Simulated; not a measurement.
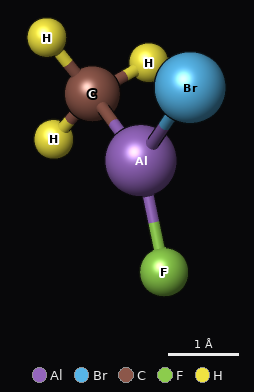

CH3AlBrF, before the relaxation. Style: ball-and-stick. Shown from a free direction.



Theory: RKS PBE0-D4/def2-TZVP.

Input
```yaml
crystal:
  periodic: [false, false, false]
  atoms:
    - {symbol: Al, position_ang: [-0.560890, 0.616084, 0.142135]}
    - {symbol: Br, position_ang: [0.175036, 2.745501, 0.021110]}
    - {symbol: C, position_ang: [0.500860, -0.787998, 0.930253]}
    - {symbol: F, position_ang: [-2.142620, 0.370190, -0.255069]}
    - {symbol: H, position_ang: [1.549262, -0.703744, 0.633774]}
    - {symbol: H, position_ang: [0.467783, -0.724231, 2.021961]}
    - {symbol: H, position_ang: [0.133873, -1.776471, 0.644171]}
basis:
  gaussian: {orbitals: def2-TZVP}
hamiltonian: {xc: pbe0, dispersion: d4}
relax: {f_tol: 0.005, max_steps: 200}
```

Launched with:
```bash
dft run in.yaml --threads 4 --pin off --events-out ev --progress --plain --max-ram 9574MiB
```

### What does the optimiser find from here?

The largest move after the best rigid fit is that of F4, 0.26 Å. By element the largest moves are F 0.26 Å, H 0.24 Å, Br 0.19 Å, Al 0.05 Å, C 0.02 Å. Among the contacts that change: Al1–Br2 2.256 → 2.247 Å, Al1–F4 1.649 → 1.645 Å. Among other motions, groups turn about Al1–C3 by about 20°. The energy falls by 0.016 eV in 19 accepted moves (22 points after the start). The largest force component goes from 0.32 to 0.0034 eV/Å. The line search rejected the trial steps at points 7, 9, 12 of the run, counted from 0. The forces were under the threshold at step 6 (counted from 0), but the run went on from there.

Step by step:

```
step  E − E(0), eV  largest force component, eV/Å      note
   0        0.0000                         0.3202          
   1       -0.0089                         0.2945          
   2       -0.0145                         0.1713          
   3       -0.0149                         0.1190          
   4       -0.0153                         0.0177          
   5       -0.0153                         0.0053          
   6       -0.0153                         0.0008          
   7       -0.0153                         0.0615  rejected
   8       -0.0154                         0.0064          
   9       -0.0139                         0.2029  rejected
  10       -0.0154                         0.0033          
  11       -0.0154                         0.0054          
  12       -0.0154                         0.0652  rejected
  13       -0.0155                         0.0097          
  14       -0.0155                         0.0330          
  15       -0.0155                         0.0154          
  16       -0.0156                         0.0163          
  17       -0.0156                         0.0241          
  18       -0.0156                         0.0191          
  19       -0.0156                         0.0144          
  20       -0.0156                         0.0045          
  21       -0.0156                         0.0051          
  22       -0.0157                         0.0034
```

Final geometry:

```xyz
7

Al   -0.5750    0.6274    0.1921
Br    0.0928    2.7732    0.1877
C     0.4932   -0.7896    0.9452
F    -2.0420    0.3299   -0.4900
H     1.4700   -0.8344    0.4557
H     0.6777   -0.6060    2.0074
H     0.0066   -1.7612    0.8402
```

After the run, drawn alike:

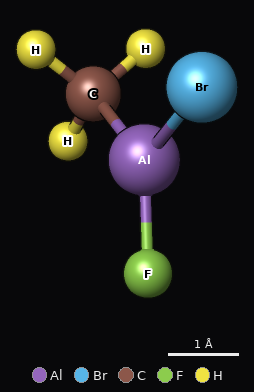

A run of the PBE0-D4/def2-TZVP relaxation behind this (7 atoms in its input) took 26 s on 4 threads of AMD EPYC 9R45. The host was shared with other jobs. The program was a development build.
